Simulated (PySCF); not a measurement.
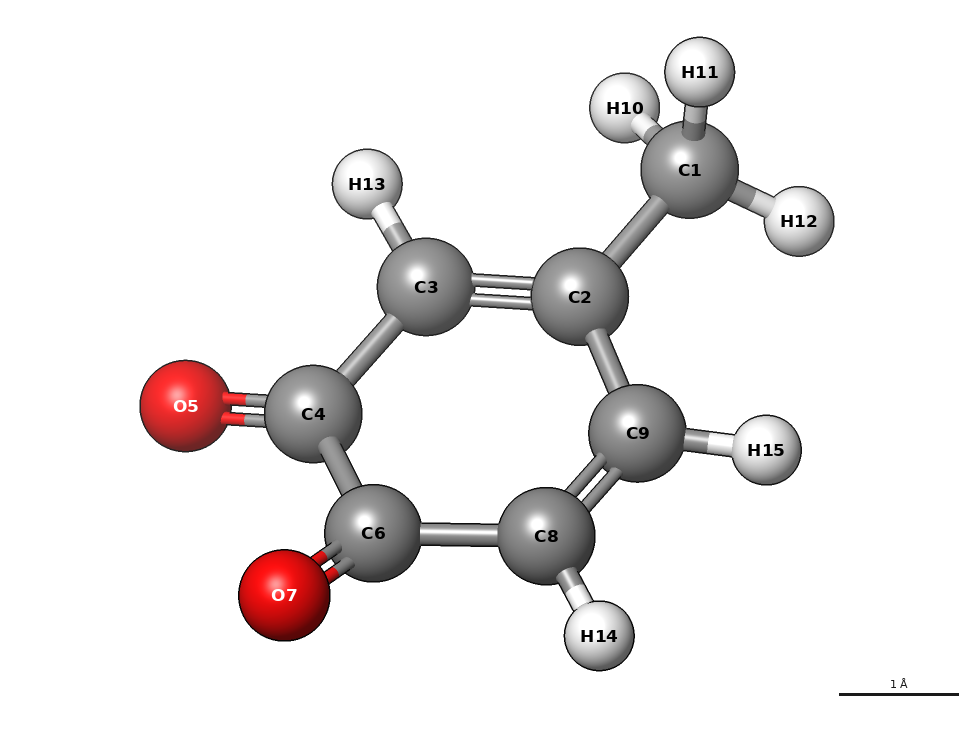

Numbered structure. Geometry: a frame of a GFN2-xTB molecular-dynamics simulation, not a minimum.

Estimate the angles C1–C2–C3, C1–C2–C9, C2–C1–H11, C2–C3–C4, C2–C3–H13, C3–C4–O5, C3–C4–C6, C4–C3–H13, C4–C6–C8, C6–C8–C9, O7–C6–C8, C9–C8–H14.

| angle | degrees |
| --- | --- |
| C1–C2–C3 | 117.8 |
| C1–C2–C9 | 122.3 |
| C2–C1–H11 | 110.5 |
| C2–C3–C4 | 120.8 |
| C2–C3–H13 | 125.5 |
| C3–C4–O5 | 113.3 |
| C3–C4–C6 | 116.4 |
| C4–C3–H13 | 113.6 |
| C4–C6–C8 | 114.3 |
| C6–C8–C9 | 121.4 |
| O7–C6–C8 | 123.6 |
| C9–C8–H14 | 118.7 |

The PBE0/pcSseg-1 NMR shielding run behind this (15 atoms in its input) took 62 s on one thread (processor not recorded).
